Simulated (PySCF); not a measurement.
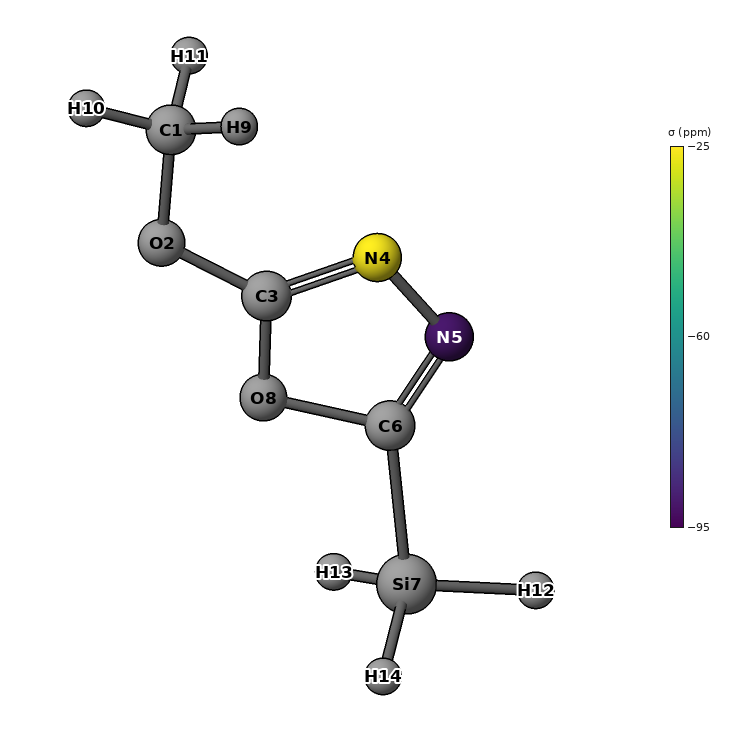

Atoms are coloured by their isotropic NMR shieldings (N only, the others grey). Geometry: a frame of a GFN2-xTB molecular-dynamics simulation, not a minimum. Method: GIAO PBE0/pcSseg-1 NMR shielding, non-relativistic, gas phase (PySCF 2.14.0).

List the isotropic NMR shieldings of the N atoms.

```json
{"atom": "N4", "σ (ppm)": "−25.9"}
{"atom": "N5", "σ (ppm)": "−90.4"}
```

Run time: the PBE0/pcSseg-1 NMR shielding run behind this (14 atoms in its input) took 65 s of wall time on one thread (processor not recorded).
